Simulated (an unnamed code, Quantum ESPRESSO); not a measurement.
# Screening and band shifts of Ti2NO2 MXene, 1 layer, part 3 of 6

How does Ti2NO2 MXene, 1 layer respond to a gate-like field without added charge?

Quantum ESPRESSO 7.5; plane-wave DFT, PBE, GBRV ultrasoft pseudopotentials; geometry and cross-check by the unnamed code with PAW datasets.

So far. Step 3 (Ground state: no field): The run needed 16 iterations to bring the estimated error under 1e-09 Ry; the largest force on any atom, held or free, is 0.03 eV/Å. Step 4 (Electrostatic potential): The vacuum is flat to 0.1 meV/Å, so its level is well defined. Inside the slab the curve depends on the local part of the pseudopotentials; only the vacuum level has a meaning of its own.

## (5) Band structure: no field

The density is frozen and the levels are solved along a path.

Input file f0.bands.in:

```
&control
  prefix = 'f0.bands'
  outdir = './out'
  pseudo_dir = './pseudo'
  calculation = 'bands'
  tefield = .true.
  dipfield = .true.
/
&system
  ibrav = 0
  nat = 5
  ntyp = 3
  ecutwfc = 40
  ecutrho = 200
  occupations = 'smearing'
  smearing = 'fd'
  degauss = 0.004
  edir = 3
  emaxpos = 0.97
  eopreg = 0.04
  eamp = 0.0
  nbnd = 26
/
&electrons
  conv_thr = 1e-07
  mixing_beta = 0.4
  electron_maxstep = 120
  mixing_mode = 'local-TF'
/
ATOMIC_SPECIES
  O   15.9990  o_pbe_v1.2.uspp.F.UPF
  Ti  47.8670  ti_pbe_v1.4.uspp.F.UPF
  N   14.0070  n_pbe_v1.2.uspp.F.UPF
CELL_PARAMETERS angstrom
  2.99865505084287 -0.00000000000000 0.00000000000000
  -1.49932752542144 2.59691145121644 -0.00000000000000
  0.00000000000000 -0.00000000000000 21.71584133400000
ATOMIC_POSITIONS crystal
  O   0.333333333333 0.666666666667 0.398344859089
  Ti  0.666666666667 0.333333333333 0.441682227255
  N   -0.000000000000 -0.000000000000 0.499999999493
  Ti  0.333333333333 0.666666666667 0.558317773353
  O   0.666666666667 0.333333333333 0.601655140810
K_POINTS crystal_b
4
  0.0000000000 0.0000000000 0.0000000000 14
  0.5000000000 0.0000000000 0.0000000000 14
  0.3333333333 0.3333333333 0.0000000000 14
  0.0000000000 0.0000000000 0.0000000000 1
```

Started as:

```console
cp -r out/f0.save out/f0.bands.save
cp out/f0.xml out/f0.bands.xml
OMP_NUM_THREADS=1 mpirun -n 4 pw.x -nk 4 -in f0.bands.in > f0.bands.out
```

Log:

```text
[banner, memory and clock lines left out]
Program PWSCF v.7.5 starts

          URL

     Presently no symmetry can be used with electric field

     Atomic positions and unit cell read from directory:
     ./out/f0.bands.save/

     G-vector sticks info

     bravais-lattice index     =            0
     lattice parameter (alat)  =       5.6666  a.u.
     unit-cell volume          =    1141.1873 (a.u.)^3
     number of atoms/cell      =            5
     number of atomic types    =            3
     number of electrons       =        41.00
     number of Kohn-Sham states=           26
     kinetic-energy cutoff     =      40.0000  Ry
     charge density cutoff     =     200.0000  Ry
     Exchange-correlation= SLA  PW   PBE  PBE
                           (   1   4   3   4   0   0   0)

     celldm(1)=   5.666637  celldm(2)=   0.000000  celldm(3)=   0.000000
     celldm(4)=   0.000000  celldm(5)=   0.000000  celldm(6)=   0.000000

     crystal axes: (cart. coord. in units of alat)
               a(1) = (   1.000000  -0.000000   0.000000 )
               a(2) = (  -0.500000   0.866025  -0.000000 )
               a(3) = (   0.000000  -0.000000   7.241860 )

     reciprocal axes: (cart. coord. in units 2 pi/alat)
               b(1) = (  1.000000  0.577350  0.000000 )
               b(2) = (  0.000000  1.154701  0.000000 )
               b(3) = (  0.000000  0.000000  0.138086 )

     PseudoPot. # 1 for O  read from file:
     ./pseudo/o_pbe_v1.2.uspp.F.UPF
     Pseudo is Ultrasoft + core correction, Zval =  6.0
     Generated by new atomic code, or converted to UPF format
     Using radial grid of  737 points,  5 beta functions with:
                l(1) =   0
                l(2) =   0
                l(3) =   1
                l(4) =   1
                l(5) =   2
     Q(r) pseudized with  8 coefficients,  rinner =    0.900   0.900   0.900
                                                       0.900   0.900

     PseudoPot. # 2 for Ti read from file:
     ./pseudo/ti_pbe_v1.4.uspp.F.UPF
     Pseudo is Ultrasoft + core correction, Zval = 12.0
     Generated by new atomic code, or converted to UPF format
     Using radial grid of  851 points,  6 beta functions with:
                l(1) =   0
                l(2) =   0
                l(3) =   1
                l(4) =   1
                l(5) =   2
                l(6) =   2
     Q(r) pseudized with  6 coefficients,  rinner =    1.000   1.000   1.000
                                                       1.000   1.000

     PseudoPot. # 3 for N  read from file:
     ./pseudo/n_pbe_v1.2.uspp.F.UPF
     Pseudo is Ultrasoft + core correction, Zval =  5.0
     Generated by new atomic code, or converted to UPF format
     Using radial grid of  729 points,  4 beta functions with:
                l(1) =   0
                l(2) =   0
                l(3) =   1
                l(4) =   1
     Q(r) pseudized with  8 coefficients,  rinner =    0.900   0.900   0.900

     atomic species   valence    mass     pseudopotential
     O                 6.00    15.99900     O ( 1.00)
     Ti               12.00    47.86700     Ti( 1.00)
     N                 5.00    14.00700     N ( 1.00)

     No symmetry found

   Cartesian axes

     site n.     atom                  positions (alat units)
         1        O      tau(   1) = (  -0.0000000   0.5773503   2.8847579  )
         2        Ti     tau(   2) = (   0.5000000   0.2886751   3.1986010  )
         3        N      tau(   3) = (   0.0000000   0.0000000   3.6209302  )
         4        Ti     tau(   4) = (  -0.0000000   0.5773503   4.0432594  )
         5        O      tau(   5) = (   0.5000000   0.2886751   4.3571026  )

     number of k points=    43  Fermi-Dirac smearing, width (Ry)=  0.0040
                       cart. coord. in units 2pi/alat
        k(    1) = (   0.0000000   0.0000000   0.0000000), wk =   0.0465116
        k(    2) = (   0.0357143   0.0206197   0.0000000), wk =   0.0465116
        k(    3) = (   0.0714286   0.0412393   0.0000000), wk =   0.0465116
        k(    4) = (   0.1071429   0.0618590   0.0000000), wk =   0.0465116
        k(    5) = (   0.1428571   0.0824786   0.0000000), wk =   0.0465116
        k(    6) = (   0.1785714   0.1030983   0.0000000), wk =   0.0465116
        k(    7) = (   0.2142857   0.1237179   0.0000000), wk =   0.0465116
        k(    8) = (   0.2500000   0.1443376   0.0000000), wk =   0.0465116
        k(    9) = (   0.2857143   0.1649572   0.0000000), wk =   0.0465116
        k(   10) = (   0.3214286   0.1855769   0.0000000), wk =   0.0465116
        k(   11) = (   0.3571429   0.2061965   0.0000000), wk =   0.0465116
        k(   12) = (   0.3928571   0.2268162   0.0000000), wk =   0.0465116
        k(   13) = (   0.4285714   0.2474358   0.0000000), wk =   0.0465116
        k(   14) = (   0.4642857   0.2680555   0.0000000), wk =   0.0465116
        k(   15) = (   0.5000000   0.2886751   0.0000000), wk =   0.0465116
        k(   16) = (   0.4880952   0.3092948   0.0000000), wk =   0.0465116
        k(   17) = (   0.4761905   0.3299144   0.0000000), wk =   0.0465116
        k(   18) = (   0.4642857   0.3505341   0.0000000), wk =   0.0465116
        k(   19) = (   0.4523810   0.3711537   0.0000000), wk =   0.0465116
        k(   20) = (   0.4404762   0.3917734   0.0000000), wk =   0.0465116
        k(   21) = (   0.4285714   0.4123930   0.0000000), wk =   0.0465116
        k(   22) = (   0.4166667   0.4330127   0.0000000), wk =   0.0465116
        k(   23) = (   0.4047619   0.4536324   0.0000000), wk =   0.0465116
        k(   24) = (   0.3928571   0.4742520   0.0000000), wk =   0.0465116
        k(   25) = (   0.3809524   0.4948717   0.0000000), wk =   0.0465116
        k(   26) = (   0.3690476   0.5154913   0.0000000), wk =   0.0465116
        k(   27) = (   0.3571429   0.5361110   0.0000000), wk =   0.0465116
        k(   28) = (   0.3452381   0.5567306   0.0000000), wk =   0.0465116
        k(   29) = (   0.3333333   0.5773503   0.0000000), wk =   0.0465116
        k(   30) = (   0.3095238   0.5361110   0.0000000), wk =   0.0465116
        k(   31) = (   0.2857143   0.4948717   0.0000000), wk =   0.0465116
        k(   32) = (   0.2619048   0.4536324   0.0000000), wk =   0.0465116
        k(   33) = (   0.2380952   0.4123930   0.0000000), wk =   0.0465116
        k(   34) = (   0.2142857   0.3711537   0.0000000), wk =   0.0465116
        k(   35) = (   0.1904762   0.3299144   0.0000000), wk =   0.0465116
        k(   36) = (   0.1666667   0.2886751   0.0000000), wk =   0.0465116
        k(   37) = (   0.1428571   0.2474358   0.0000000), wk =   0.0465116
        k(   38) = (   0.1190476   0.2061965   0.0000000), wk =   0.0465116
[...]
k = 0.4643 0.3505 0.0000 (  4888 PWs)   bands (ev):

   -58.2221 -58.2110 -34.8966 -34.8301 -34.4870 -34.4812 -34.4278 -34.3934
   -18.7324 -18.7043 -15.0213  -7.4094  -5.9695  -5.7965  -5.2857  -4.8233
    -4.5230  -4.4042  -3.6579  -3.3619  -0.3054   0.9650   1.4509   1.7343
     1.7510   1.8325

          k = 0.4524 0.3712 0.0000 (  4890 PWs)   bands (ev):

   -58.2212 -58.2106 -34.8893 -34.8245 -34.5007 -34.4797 -34.4390 -34.3933
   -18.7250 -18.6995 -15.0190  -7.3551  -5.9680  -5.7854  -5.2825  -4.9040
    -4.5269  -4.3774  -3.7471  -3.3591  -0.2199   0.9639   1.4068   1.7351
     1.7383   1.8282

          k = 0.4405 0.3918 0.0000 (  4886 PWs)   bands (ev):

   -58.2202 -58.2101 -34.8800 -34.8174 -34.5175 -34.4795 -34.4510 -34.3936
   -18.7161 -18.6939 -15.0158  -7.2868  -5.9664  -5.7731  -5.2881  -4.9830
    -4.5345  -4.3559  -3.8356  -3.3663  -0.1247   0.9658   1.3547   1.7183
     1.7373   1.8298

          k = 0.4286 0.4124 0.0000 (  4888 PWs)   bands (ev):

   -58.2190 -58.2096 -34.8688 -34.8091 -34.5368 -34.4854 -34.4587 -34.3943
   -18.7063 -18.6876 -15.0117  -7.2054  -5.9648  -5.7618  -5.3105  -5.0544
    -4.5452  -4.3400  -3.9099  -3.3871  -0.0263   0.9710   1.2965   1.6958
     1.7418   1.8351

          k = 0.4167 0.4330 0.0000 (  4872 PWs)   bands (ev):

   -58.2177 -58.2091 -34.8560 -34.7997 -34.5581 -34.5003 -34.4588 -34.3955
   -18.6961 -18.6809 -15.0067  -7.1125  -5.9636  -5.7539  -5.3580  -5.1127
    -4.5550  -4.3298  -3.9605  -3.4230   0.0703   0.9777   1.2342   1.6758
     1.7497   1.8415

          k = 0.4048 0.4536 0.0000 (  4878 PWs)   bands (ev):

   -58.2163 -58.2087 -34.8415 -34.7894 -34.5809 -34.5194 -34.4553 -34.3972
   -18.6859 -18.6742 -15.0009  -7.0096  -5.9638  -5.7522  -5.4342  -5.1531
    -4.5582  -4.3265  -3.9852  -3.4730   0.1617   0.9828   1.1694   1.6626
     1.7616   1.8477

          k = 0.3929 0.4743 0.0000 (  4866 PWs)   bands (ev):

   -58.2149 -58.2083 -34.8256 -34.7787 -34.6046 -34.5398 -34.4505 -34.3995
   -18.6763 -18.6678 -14.9944  -6.8986  -5.9677  -5.7582  -5.5345  -5.1725
    -4.5517  -4.3314  -3.9870  -3.5337   0.2460   0.9829   1.1043   1.6582
     1.7770   1.8532

          k = 0.3810 0.4949 0.0000 (  4872 PWs)   bands (ev):

   -58.2135 -58.2080 -34.8086 -34.7682 -34.6286 -34.5600 -34.4450 -34.4024
   -18.6678 -18.6620 -14.9876  -6.7816  -5.9808  -5.7711  -5.6451  -5.1713
    -4.5368  -4.3464  -3.9714  -3.6001   0.3225   0.9758   1.0408   1.6625
     1.7950   1.8575

          k = 0.3690 0.5155 0.0000 (  4856 PWs)   bands (ev):

   -58.2121 -58.2079 -34.7907 -34.7585 -34.6520 -34.5784 -34.4392 -34.4060
   -18.6607 -18.6571 -14.9811  -6.6611  -6.0166  -5.7878  -5.7425  -5.1537
    -4.5175  -4.3722  -3.9432  -3.6662   0.3905   0.9618   0.9822   1.6723
     1.8137   1.8605

          k = 0.3571 0.5361 0.0000 (  4862 PWs)   bands (ev):

   -58.2109 -58.2080 -34.7726 -34.7508 -34.6739 -34.5935 -34.4331 -34.4102
   -18.6553 -18.6534 -14.9754  -6.5396  -6.0913  -5.8042  -5.8018  -5.1269
    -4.4975  -4.4071  -3.9070  -3.7270   0.4476   0.9338   0.9430   1.6832
     1.8311   1.8619

          k = 0.3452 0.5567 0.0000 (  4848 PWs)   bands (ev):

   -58.2098 -58.2083 -34.7559 -34.7465 -34.6922 -34.6035 -34.4269 -34.4151
   -18.6519 -18.6512 -14.9713  -6.4204  -6.1959  -5.8250  -5.8164  -5.1011
    -4.4798  -4.4432  -3.8663  -3.7796   0.4878   0.9042   0.9228   1.6913
     1.8453   1.8607

          k = 0.3333 0.5774 0.0000 (  4860 PWs)   bands (ev):

   -58.2090 -58.2089 -34.7466 -34.7465 -34.7007 -34.6069 -34.4209 -34.4208
   -18.6506 -18.6505 -14.9697  -6.3070  -6.3070  -5.8299  -5.8212  -5.0895
    -4.4663  -4.4663  -3.8245  -3.8244   0.5025   0.9041   0.9042   1.6941
     1.8553   1.8554

          k = 0.3095 0.5361 0.0000 (  4848 PWs)   bands (ev):

   -58.2111 -58.2079 -34.7623 -34.7571 -34.6744 -34.5953 -34.4344 -34.4092
   -18.6548 -18.6544 -14.9777  -6.4979  -6.1208  -5.8207  -5.7950  -5.1445
    -4.4551  -4.4206  -3.9000  -3.7472   0.4559   0.8812   0.9929   1.6834
     1.8276   1.8632

          k = 0.2857 0.4949 0.0000 (  4832 PWs)   bands (ev):

   -58.2148 -58.2082 -34.7804 -34.7700 -34.6327 -34.5690 -34.4511 -34.3988
   -18.6673 -18.6672 -15.0058  -6.6108  -6.0390  -5.8048  -5.7022  -5.2532
    -4.4650  -4.2635  -3.9695  -3.6911   0.3669   0.8840   1.1282   1.6521
     1.7818   1.8626

          k = 0.2619 0.4536 0.0000 (  4842 PWs)   bands (ev):

   -58.2201 -58.2100 -34.7854 -34.7748 -34.5900 -34.5371 -34.4707 -34.3905
   -18.6891 -18.6884 -15.0570  -6.6271  -6.0757  -5.7899  -5.5776  -5.3090
    -4.4911  -4.1075  -3.9847  -3.6658   0.2781   0.9075   1.2374   1.5868
     1.7525   1.8630

          k = 0.2381 0.4124 0.0000 (  4852 PWs)   bands (ev):

   -58.2270 -58.2132 -34.7749 -34.7671 -34.5492 -34.5039 -34.4923 -34.3843
   -18.7207 -18.7183 -15.1295  -6.5443  -6.1860  -5.7768  -5.4826  -5.2806
    -4.5251  -4.1396  -3.7770  -3.6769   0.1997   0.9370   1.2927   1.4847
     1.7648   1.8529

          k = 0.2143 0.3712 0.0000 (  4860 PWs)   bands (ev):

   -58.2352 -58.2179 -34.7488 -34.7455 -34.5240 -34.5030 -34.4718 -34.3805
   -18.7636 -18.7568 -15.2166  -6.3777  -6.3129  -5.7557  -5.4517  -5.2069
    -4.5588  -4.1652  -3.7263  -3.5235   0.1290   0.9525   1.3132   1.3767
     1.8026   1.8056

          k = 0.1905 0.3299 0.0000 (  4874 PWs)   bands (ev):

   -58.2446 -58.2238 -34.7108 -34.7092 -34.5447 -34.4721 -34.4421 -34.3788
   -18.8193 -18.8032 -15.3079  -6.4217  -6.1788  -5.6868  -5.4832  -5.1519
    -4.5850  -4.1164  -3.8116  -3.2598   0.0620   0.9221   1.3046   1.3266
     1.7178   1.8385

          k = 0.1667 0.2887 0.0000 (  4892 PWs)   bands (ev):

   -58.2547 -58.2306 -34.6655 -34.6608 -34.5669 -34.4412 -34.4160 -34.3781
   -18.8886 -18.8564 -15.3928  -6.5024  -6.0496  -5.5495  -5.4900  -5.1602
    -4.5942  -3.9674  -3.9244  -3.0005   0.0038   0.8264   1.2861   1.3250
     1.6163   1.8529

          k = 0.1429 0.2474 0.0000 (  4881 PWs)   bands (ev):

   -58.2651 -58.2380 -34.6260 -34.6132 -34.5675 -34.4143 -34.3966 -34.3753
   -18.9701 -18.9141 -15.4627  -6.5625  -6.0049  -5.6132  -5.2264  -5.2057
    -4.5613  -4.0398  -3.7331  -2.7691  -0.0299   0.6952   1.2509   1.2701
     1.5493   1.8539

          k = 0.1190 0.2062 0.0000 (  4889 PWs)   bands (ev):

   -58.2751 -58.2453 -34.6358 -34.5587 -34.5186 -34.3917 -34.3894 -34.3639
   -19.0597 -18.9735 -15.5136  -6.6201  -5.9836  -5.6419  -5.3148  -5.0131
    -4.4943  -4.0365  -3.4473  -2.5979  -0.0238   0.5591   1.0908   1.1972
     1.5070   1.8760

          k = 0.0952 0.1650 0.0000 (  4883 PWs)   bands (ev):

   -58.2842 -58.2521 -34.6551 -34.5081 -34.4593 -34.3868 -34.3734 -34.3495
   -19.1505 -19.0307 -15.5457  -6.6886  -5.9565  -5.6409  -5.3703  -4.9635
    -4.5757  -3.7161  -3.1414  -2.5182   0.0265   0.4261   0.8886   1.0741
     1.4355   1.9334

          k = 0.0714 0.1237 0.0000 (  4895 PWs)   bands (ev):

   -58.2919 -58.2581 -34.6727 -34.4692 -34.4051 -34.3797 -34.3593 -34.3376
   -19.2339 -19.0815 -15.5625  -6.7644  -5.9147  -5.6703  -5.3201  -4.9712
    -4.7350  -3.2556  -2.8470  -2.5386   0.1025   0.2846   0.6837   0.9653
     1.3209   2.0077

          k = 0.0476 0.0825 0.0000 (  4885 PWs)   bands (ev):

   -58.2978 -58.2626 -34.6863 -34.4477 -34.3651 -34.3632 -34.3483 -34.3291
   -19.3011 -19.1215 -15.5692  -6.8329  -5.8603  -5.7258  -5.1894  -4.9922
    -4.8933  -2.8031  -2.6799  -2.5471   0.1264   0.1345   0.5641   0.9106
     1.1725   2.0767

          k = 0.0238 0.0412 0.0000 (  4871 PWs)   bands (ev):

   -58.3015 -58.2655 -34.6948 -34.4397 -34.3498 -34.3461 -34.3319 -34.3244
   -19.3447 -19.1472 -15.5709  -6.8800  -5.8076  -5.7686  -5.0623  -5.0265
    -4.9972  -2.7732  -2.4548  -2.3841   0.0122   0.0288   0.6246   0.8953
     1.0079   2.1238

          k = 0.0000 0.0000 0.0000 (  4871 PWs)   bands (ev):

   -58.3027 -58.2664 -34.6977 -34.4378 -34.3435 -34.3435 -34.3231 -34.3231
   -19.3598 -19.1561 -15.5710  -6.8966  -5.7841  -5.7841  -5.0680  -5.0093
    -5.0093  -2.8216  -2.3184  -2.3184  -0.0357  -0.0357   0.7197   0.8935
     0.8935   2.1403

     XML data file, pseudopotentials, collected wavefunctions

[key lines of the parts left out:]
Dipole field          0.0000 Ry au,
```

Hardware: 4 MPI ranks of Arm Neoverse V1, shared host.

Band numbers count within the set of bands kept for display. Electronic bands along the path, in eV, zero at the Fermi level; # counts the bands kept:

| point | #6 | #7 | #8 | #9 | #10 | #11 | #12 | #13 |
| --- | --- | --- | --- | --- | --- | --- | --- | --- |
| Γ | -4.96 | -2.77 | -2.27 | -2.27 | 0.02 | 0.02 | 0.77 | 0.94 |
| M | -4.47 | -4.43 | -3.46 | -3.33 | -0.38 | 1.02 | 1.56 | 1.78 |
| K | -4.42 | -4.42 | -3.77 | -3.77 | 0.55 | 0.96 | 0.96 | 1.75 |
| Γ | -4.96 | -2.77 | -2.27 | -2.27 | 0.02 | 0.02 | 0.77 | 0.94 |

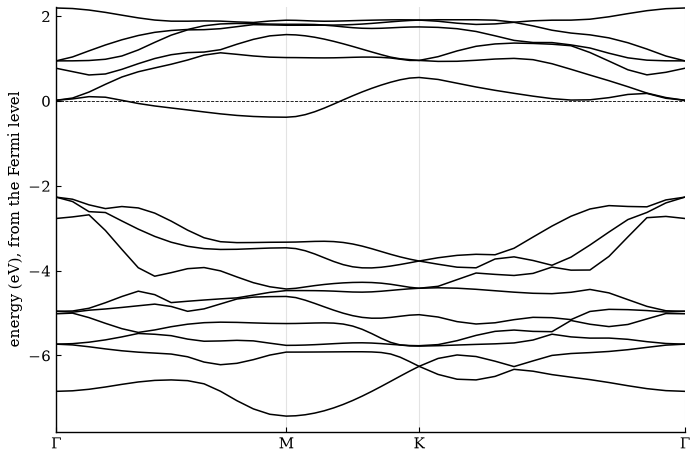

Electronic bands along the path.

## (6) Ground state: field 0.1 V/Å

eamp is the field in Hartree atomic units (1 a.u. = 51.42 V/Å). With dipfield on, it is the field in the vacuum beside an isolated sheet. The run starts from the density of the one before.

Input file f1.in:

```
&control
  prefix = 'f1'
  outdir = './out'
  pseudo_dir = './pseudo'
  calculation = 'scf'
  tprnfor = .true.
  tefield = .true.
  dipfield = .true.
/
&system
  ibrav = 0
  nat = 5
  ntyp = 3
  ecutwfc = 40
  ecutrho = 200
  occupations = 'smearing'
  smearing = 'fd'
  degauss = 0.004
  edir = 3
  emaxpos = 0.97
  eopreg = 0.04
  eamp = 0.00194469
/
&electrons
  conv_thr = 1e-09
  mixing_beta = 0.4
  electron_maxstep = 120
  mixing_mode = 'plain'
  startingpot = 'file'
/
ATOMIC_SPECIES
  O   15.9990  o_pbe_v1.2.uspp.F.UPF
  Ti  47.8670  ti_pbe_v1.4.uspp.F.UPF
  N   14.0070  n_pbe_v1.2.uspp.F.UPF
CELL_PARAMETERS angstrom
  2.99865505084287 -0.00000000000000 0.00000000000000
  -1.49932752542144 2.59691145121644 -0.00000000000000
  0.00000000000000 -0.00000000000000 21.71584133400000
ATOMIC_POSITIONS crystal
  O   0.333333333333 0.666666666667 0.398344859089
  Ti  0.666666666667 0.333333333333 0.441682227255
  N   -0.000000000000 -0.000000000000 0.499999999493
  Ti  0.333333333333 0.666666666667 0.558317773353
  O   0.666666666667 0.333333333333 0.601655140810
K_POINTS automatic
  12 12 1 0 0 0
```

Started as:

```console
cp -r out/f0.save out/f1.save
OMP_NUM_THREADS=1 mpirun -n 4 pw.x -nk 4 -in f1.in > f1.out
```

Log:

```text
[banner, memory and clock lines left out]
Program PWSCF v.7.5 starts
[...]
number of electrons       =        41.00
     number of Kohn-Sham states=           25
     kinetic-energy cutoff     =      40.0000  Ry
     charge density cutoff     =     200.0000  Ry
[...]
number of k points=    74  Fermi-Dirac smearing, width (Ry)=  0.0040
[...]
Dense  grid:    54527 G-vectors     FFT dimensions: (  25,  25, 192)
[...]
The initial density is read from file :
[...]
negative rho (up, down):  5.287E-03 0.000E+00
[...]
Starting wfcs are   32 randomized atomic wfcs
[...]
negative rho (up, down):  5.284E-03 0.000E+00
[...]
estimated scf accuracy    <       0.03411039 Ry
[...]
negative rho (up, down):  5.264E-03 0.000E+00
[...]
estimated scf accuracy    <       1.33372180 Ry
[...]
negative rho (up, down):  5.276E-03 0.000E+00
[...]
estimated scf accuracy    <       0.00667731 Ry
[...]
negative rho (up, down):  5.284E-03 0.000E+00
[...]
estimated scf accuracy    <       0.00151023 Ry
[...]
negative rho (up, down):  5.286E-03 0.000E+00
[...]
estimated scf accuracy    <       0.00003069 Ry
[...]
negative rho (up, down):  5.286E-03 0.000E+00
[...]
estimated scf accuracy    <       0.00000855 Ry
[...]
negative rho (up, down):  5.284E-03 0.000E+00
[...]
estimated scf accuracy    <       0.00000925 Ry
[...]
negative rho (up, down):  5.285E-03 0.000E+00
[...]
estimated scf accuracy    <       0.00000484 Ry
[...]
negative rho (up, down):  5.286E-03 0.000E+00
[...]
estimated scf accuracy    <       0.00000238 Ry
[...]
negative rho (up, down):  5.287E-03 0.000E+00
[...]
estimated scf accuracy    <       0.00000035 Ry
[...]
negative rho (up, down):  5.287E-03 0.000E+00
[...]
estimated scf accuracy    <          5.0E-09 Ry
[...]
negative rho (up, down):  5.287E-03 0.000E+00
[...]
estimated scf accuracy    <       0.00000002 Ry
[...]
negative rho (up, down):  5.287E-03 0.000E+00
[...]
estimated scf accuracy    <          2.5E-09 Ry
[...]
negative rho (up, down):  5.287E-03 0.000E+00
[...]
Computed dipole along edir(3) :
        Dipole                0.0444 Ry au,          0.1129 Debye
        Dipole field          0.0005 Ry au,
        E field amplitude [Ha a.u.]:  1.9447E-03
        Potential amp.        0.1147 Ry
        Total length         39.3955 bohr
[...]
the Fermi energy is    -0.0352 ev
!    total energy              =    -323.83575713 Ry
     estimated scf accuracy    <          2.1E-10 Ry
     smearing contrib. (-TS)   =      -0.00231905 Ry
     internal energy E=F+TS    =    -323.83343808 Ry
[...]
one-electron contribution =   -2969.19772414 Ry
     hartree contribution      =    1485.82832205 Ry
     xc contribution           =     -56.15569649 Ry
     ewald contribution        =    1215.69181150 Ry
     electric field correction =      -0.00015100 Ry
     convergence has been achieved in  14 iterations
     negative rho (up, down):  5.287E-03 0.000E+00
[...]
Total force =     0.003179     Total SCF correction =     0.000069
[...]
```

Hardware: 4 MPI ranks.

This step gave:

| Item | Value |
| --- | --- |
| free energy | -4406.0099 eV |
| energy at zero smearing | -4405.9942 eV |
| Fermi energy | -0.0352 eV |
| dipole along the normal | 0.02351 e·Å |

The dipole goes from 0.0000 to 0.0235 e Å, 0.2351 e Å per V/Å.

[end of part 3 of 6]

[Logs are printed without paths, hosts, clocks, repeated set-up lines and the standing remarks that a program may print on its own settings, such as how far it seeks lower states.]

[Hosts, paths, dates, database ids (printed as entryN), source tags and the programs' standing remarks are cut or masked in the printed files.]

[Maps of the electrostatic potential energy from the unnamed code leave out the sawtooth potential of an applied field or a dipole correction, so their vacuum need not be flat; planar profiles and work functions include it.]
